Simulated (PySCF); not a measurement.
**Geometry relaxation, with input and output: CH7GeNO3**

The run: geometry relaxation of CH7GeNO3. Method and program: PBE0-D3(BJ)/def2-SVP geometry optimisation, gas phase (PySCF 2.14.0).

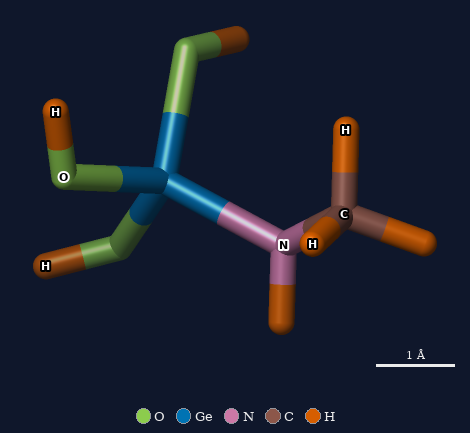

The input geometry (stick view, seen at a tilt). Sticks mark near contacts. Bond lengths as drawn: C–H 1.08 to 1.10 Å, C–N 1.46 Å, Ge–N 1.81 Å, Ge–O 1.72 to 1.75 Å, H–N 0.99 Å and H–O 0.95 to 0.97 Å.

**Input file**
```
{"job": {"xc": "PBE0", "basis": "def2-SVP", "d3": "d3bj", "grid": 2, "kind": "geom", "shake": 0.01}, "charge": 0, "multiplicity": 1}
O      0.809226     1.843707    -0.634038
Ge     0.857781     0.174327    -0.220421
O      1.945893    -0.591550    -1.316314
O      1.499795     0.157586     1.408135
N     -0.671109    -0.795829    -0.317173
C     -1.871090    -0.426495     0.433142
H      0.799216     2.461365     0.110004
H      2.421881     0.003634    -1.923852
H      1.674567    -0.708731     1.764812
H     -0.901673    -1.097461    -1.230603
H     -1.583768    -0.117136     1.444433
H     -2.433355     0.378903    -0.022880
H     -2.537153    -1.299689     0.512160
```

The first line tells a small driver script what to run in PySCF; the rest is the geometry in Å.

Hardware: 1 CPU thread, shared host.

Launched with:
```bash
OMP_NUM_THREADS=1 python <driver script> task.json out
```

**Log**
```
step   0  E = -2398.71592908  max force = 0.029739
step   1  E = -2398.72026050  max force = 0.016162
step   2  E = -2398.72128037  max force = 0.003130
step   3  E = -2398.72138752  max force = 0.000870
step   4  E = -2398.72143775  max force = 0.001200
step   5  E = -2398.72146965  max force = 0.000893
step   6  E = -2398.72149706  max force = 0.000637
step   7  E = -2398.72151569  max force = 0.000328
step   8  E = -2398.72152242  max force = 0.000201
optimisation converged
```

**Trajectory as extended XYZ (Å, eV, eV/Å), 9 frames, from step=0 to step=8**
```
13
Properties=species:S:1:pos:R:3:forces:R:3 step=0 energy=-65272.38510
O     0.8092    1.8437   -0.6340   -0.1839   1.5293  -0.1864
Ge    0.8578    0.1743   -0.2204   -0.5790  -1.0411   0.5782
O     1.9459   -0.5916   -1.3163    0.9191  -0.2444  -1.3004
O     1.4998    0.1576    1.4081   -0.0677   0.6001   0.3512
N    -0.6711   -0.7958   -0.3172   -0.0724   0.6781   1.3759
C    -1.8711   -0.4265    0.4331    0.8661  -0.6869  -0.1214
H     0.7992    2.4614    0.1100    0.0484  -0.2279  -0.1599
H     2.4219    0.0036   -1.9239   -0.3488  -0.2892   0.5283
H     1.6746   -0.7087    1.7648    0.0234  -0.4905   0.1088
H    -0.9017   -1.0975   -1.2306   -0.0785  -0.4549  -1.2389
H    -1.5838   -0.1171    1.4444   -0.0473  -0.0015   0.1813
H    -2.4334    0.3789   -0.0229   -0.4357   0.6287  -0.2586
H    -2.5372   -1.2997    0.5122   -0.0436   0.0001   0.1418
13
Properties=species:S:1:pos:R:3:forces:R:3 step=1 energy=-65272.50296
O     0.7602    1.9794   -0.6305   -0.0039  -0.8311   0.0802
Ge    0.8638    0.2405   -0.1810    0.5971   0.5019  -0.1646
O     1.9765   -0.5264   -1.3510   -0.5938   0.1836   0.5746
O     1.4570    0.3219    1.5012   -0.1075  -0.0433  -0.4232
N    -0.6204   -0.7678   -0.2392    0.0307  -0.0490  -0.2143
C    -1.7977   -0.4408    0.5274   -0.1623   0.1318   0.0726
H     0.8579    2.5307    0.1520    0.0410   0.0572   0.1134
H     2.5778    0.1396   -1.6932    0.1545   0.1400  -0.1001
H     1.5836   -0.5623    1.8653   -0.0265   0.0332   0.0027
H    -0.8113   -1.1323   -1.1689   -0.0239  -0.0218   0.0743
H    -1.5058   -0.1348    1.5457    0.0101  -0.0273  -0.0435
H    -2.4088    0.3826    0.1031    0.0465  -0.0629   0.0245
H    -2.4559   -1.3191    0.6348    0.0380  -0.0122   0.0035
13
Properties=species:S:1:pos:R:3:forces:R:3 step=2 energy=-65272.53072
O     0.7671    1.9605   -0.6271   -0.0248  -0.1609   0.0963
Ge    0.8663    0.2455   -0.1825    0.0851   0.1095  -0.1024
O     1.9667   -0.5142   -1.3348   -0.0502   0.1080   0.0953
O     1.4528    0.3288    1.4861    0.0036  -0.0525  -0.0522
N    -0.6211   -0.7633   -0.2473   -0.0003   0.0307  -0.0870
C    -1.7981   -0.4388    0.5259   -0.0184  -0.0003   0.0192
H     0.8753    2.5101    0.1582    0.0157   0.0254  -0.0266
H     2.5741    0.1499   -1.6824   -0.0001  -0.0512  -0.0175
H     1.5686   -0.5536    1.8567   -0.0137   0.0252   0.0379
H    -0.8150   -1.1364   -1.1717   -0.0108  -0.0178   0.0315
H    -1.4982   -0.1313    1.5399    0.0020  -0.0007   0.0015
H    -2.4164    0.3776    0.1046    0.0107  -0.0113  -0.0066
H    -2.4454   -1.3238    0.6401    0.0014  -0.0039   0.0107
13
Properties=species:S:1:pos:R:3:forces:R:3 step=3 energy=-65272.53363
O     0.7676    1.9599   -0.6212   -0.0293   0.0188   0.0441
Ge    0.8670    0.2496   -0.1859   -0.0217  -0.0219  -0.0038
O     1.9660   -0.5085   -1.3324    0.0322   0.0255  -0.0059
O     1.4477    0.3264    1.4832    0.0197  -0.0280   0.0052
N    -0.6219   -0.7583   -0.2554   -0.0028   0.0447  -0.0390
C    -1.7964   -0.4404    0.5254    0.0199  -0.0178   0.0058
H     0.8843    2.5133    0.1603    0.0122   0.0066  -0.0284
H     2.5796    0.1463   -1.6854   -0.0054  -0.0332  -0.0062
H     1.5514   -0.5528    1.8641   -0.0170   0.0158   0.0160
H    -0.8188   -1.1367   -1.1764   -0.0025  -0.0143   0.0112
H    -1.4911   -0.1296    1.5369    0.0001   0.0058   0.0005
H    -2.4213    0.3711    0.1059   -0.0055  -0.0003  -0.0041
H    -2.4371   -1.3293    0.6465    0.0002  -0.0018   0.0046
13
Properties=species:S:1:pos:R:3:forces:R:3 step=4 energy=-65272.53500
O     0.7669    1.9643   -0.6146   -0.0264   0.0617  -0.0051
Ge    0.8670    0.2538   -0.1889   -0.0309  -0.0545   0.0392
O     1.9671   -0.5048   -1.3321    0.0357  -0.0151  -0.0289
O     1.4409    0.3224    1.4827    0.0226   0.0040   0.0160
N    -0.6225   -0.7517   -0.2645   -0.0117   0.0398  -0.0198
C    -1.7935   -0.4425    0.5248    0.0252  -0.0234   0.0033
H     0.8947    2.5205    0.1626    0.0130  -0.0066  -0.0070
H     2.5873    0.1408   -1.6893   -0.0042  -0.0044   0.0025
H     1.5272   -0.5545    1.8722   -0.0169  -0.0020  -0.0001
H    -0.8213   -1.1361   -1.1822    0.0039  -0.0086   0.0017
H    -1.4828   -0.1265    1.5330   -0.0014   0.0079  -0.0014
H    -2.4288    0.3622    0.1080   -0.0074   0.0014  -0.0033
H    -2.4253   -1.3369    0.6538   -0.0017  -0.0003   0.0030
13
Properties=species:S:1:pos:R:3:forces:R:3 step=5 energy=-65272.53586
O     0.7670    1.9706   -0.6085   -0.0189   0.0443  -0.0313
Ge    0.8669    0.2580   -0.1908   -0.0176  -0.0459   0.0406
O     1.9690   -0.5013   -1.3322    0.0166  -0.0289  -0.0216
O     1.4349    0.3185    1.4834    0.0189   0.0226   0.0123
N    -0.6234   -0.7440   -0.2736   -0.0141   0.0274  -0.0074
C    -1.7913   -0.4456    0.5237    0.0144  -0.0168   0.0012
H     0.9098    2.5265    0.1658    0.0137  -0.0097   0.0125
H     2.5939    0.1382   -1.6906   -0.0006   0.0167   0.0060
H     1.4998   -0.5576    1.8782   -0.0131  -0.0126  -0.0076
H    -0.8221   -1.1351   -1.1882    0.0075  -0.0024  -0.0022
H    -1.4763   -0.1211    1.5278   -0.0016   0.0065  -0.0026
H    -2.4389    0.3502    0.1085   -0.0049  -0.0009  -0.0021
H    -2.4123   -1.3462    0.6620   -0.0003  -0.0003   0.0022
13
Properties=species:S:1:pos:R:3:forces:R:3 step=6 energy=-65272.53661
O     0.7690    1.9779   -0.6022   -0.0084   0.0126  -0.0328
Ge    0.8668    0.2624   -0.1916   -0.0025  -0.0222   0.0214
O     1.9709   -0.4970   -1.3321   -0.0013  -0.0264  -0.0075
O     1.4297    0.3149    1.4849    0.0099   0.0249   0.0052
N    -0.6249   -0.7348   -0.2829   -0.0112   0.0131   0.0030
C    -1.7904   -0.4497    0.5213   -0.0014  -0.0067  -0.0005
H     0.9326    2.5297    0.1709    0.0114  -0.0076   0.0198
H     2.5990    0.1403   -1.6885    0.0013   0.0246   0.0062
H     1.4689   -0.5616    1.8825   -0.0059  -0.0138  -0.0082
H    -0.8211   -1.1336   -1.1945    0.0081   0.0025  -0.0043
H    -1.4729   -0.1125    1.5206   -0.0011   0.0035  -0.0028
H    -2.4535    0.3333    0.1059   -0.0003  -0.0036  -0.0016
H    -2.3972   -1.3583    0.6713    0.0014  -0.0009   0.0022
13
Properties=species:S:1:pos:R:3:forces:R:3 step=7 energy=-65272.53712
O     0.7731    1.9840   -0.5962    0.0012  -0.0095  -0.0146
Ge    0.8666    0.2660   -0.1910    0.0046  -0.0010  -0.0002
O     1.9725   -0.4925   -1.3315   -0.0076  -0.0129   0.0029
O     1.4268    0.3124    1.4870   -0.0015   0.0123  -0.0009
N    -0.6266   -0.7266   -0.2899   -0.0047   0.0023   0.0082
C    -1.7920   -0.4538    0.5179   -0.0104   0.0014  -0.0021
H     0.9578    2.5291    0.1771    0.0057  -0.0025   0.0128
H     2.6009    0.1471   -1.6836    0.0004   0.0169   0.0032
H     1.4446   -0.5650    1.8844    0.0022  -0.0065  -0.0035
H    -0.8181   -1.1322   -1.1992    0.0055   0.0043  -0.0043
H    -1.4752   -0.1027    1.5125   -0.0002   0.0008  -0.0020
H    -2.4691    0.3153    0.0992    0.0024  -0.0044  -0.0014
H    -2.3844   -1.3702    0.6789    0.0025  -0.0012   0.0019
13
Properties=species:S:1:pos:R:3:forces:R:3 step=8 energy=-65272.53730
O     0.7767    1.9862   -0.5925    0.0042  -0.0103   0.0023
Ge    0.8665    0.2671   -0.1895    0.0027   0.0057  -0.0057
O     1.9731   -0.4899   -1.3306   -0.0035  -0.0026   0.0045
O     1.4267    0.3116    1.4888   -0.0073  -0.0003  -0.0026
N    -0.6274   -0.7234   -0.2918   -0.0004  -0.0009   0.0060
C    -1.7948   -0.4559    0.5148   -0.0071   0.0027  -0.0024
H     0.9714    2.5267    0.1818    0.0010   0.0003   0.0021
H     2.5995    0.1536   -1.6796   -0.0007   0.0054  -0.0003
H     1.4385   -0.5666    1.8848    0.0055   0.0005   0.0003
H    -0.8150   -1.1316   -1.2007    0.0023   0.0033  -0.0027
H    -1.4808   -0.0964    1.5072    0.0001   0.0002  -0.0012
H    -2.4778    0.3054    0.0917    0.0015  -0.0028  -0.0015
H    -2.3798   -1.3760    0.6811    0.0018  -0.0010   0.0014
```

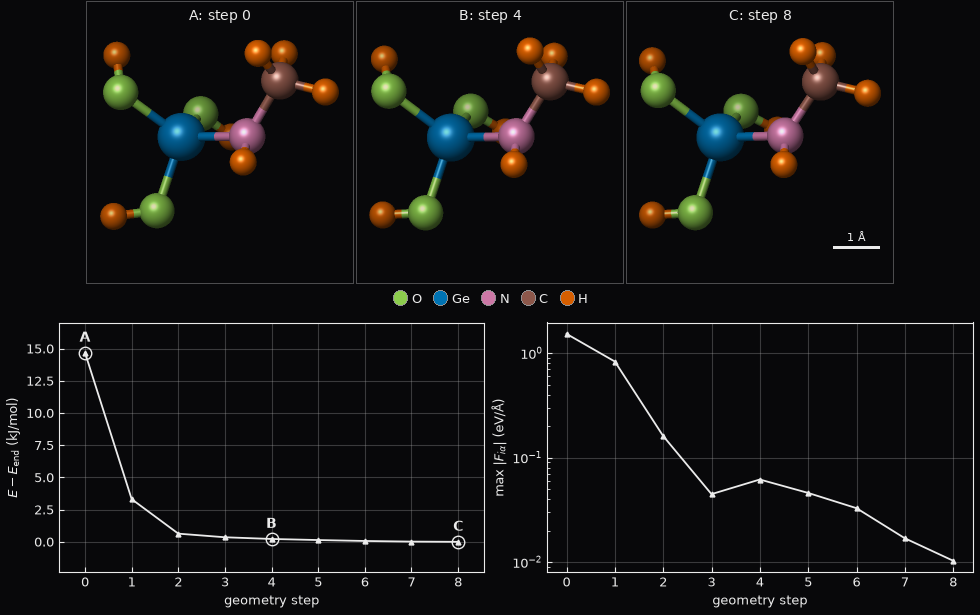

Frames of the relaxation (ball-and-stick view, seen at a tilt) above the curves, on which the letters mark them (steps are counted from 0).

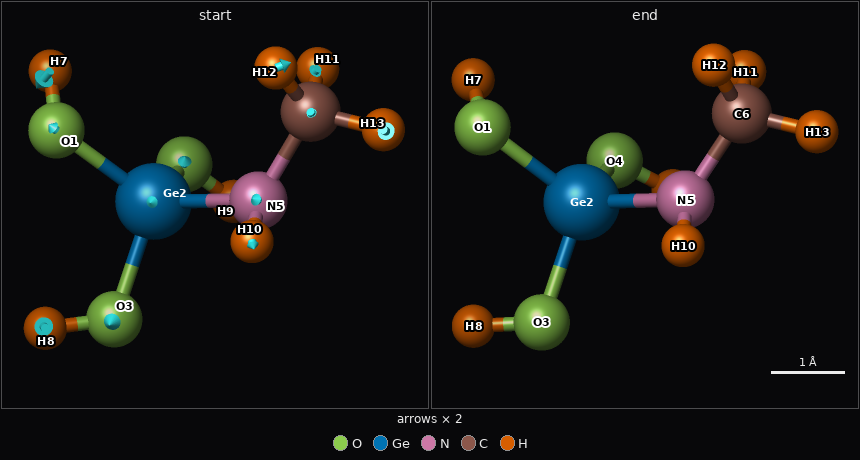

Before (left) and after (right) the relaxation, at one scale (ball-and-stick view, seen at a tilt). The teal arrows give the displacements, magnified 2 times. H9 moves most after the best rigid fit: 0.27 Å. Largest moves by element: H 0.27 Å, O 0.14 Å, N 0.07 Å, Ge 0.07 Å, C 0.05 Å. Distances before and after: O1–Ge2 1.721 → 1.768 Å, Ge2–O3 1.724 → 1.761 Å, N5–H10 0.989 → 1.014 Å, C6–H12 1.083 → 1.107 Å. Among the angles that change: Ge2–O1–H7 115.8° → 110.6°, O3–Ge2–O4 110.8° → 115.2°, C6–N5–H10 111.1° → 115.2°. After 8 geometry steps the energy has fallen by 14.7 kJ/mol. The largest force component goes from 1.5 to 0.01 eV/Å. (Atoms are counted from 1 in the order of the input.)

**Key numbers**

| quantity | value |
| --- | --- |
| outcome | converged |
| total energy | −2398.721522 hartree |
| dipole moment | 1.03 D |
| point group | C1 |
| wall time | 73 s |
| peak memory | 0.76 GiB |

Hardware used: one thread of Intel Xeon 6975P-C. The machine was shared with other jobs.
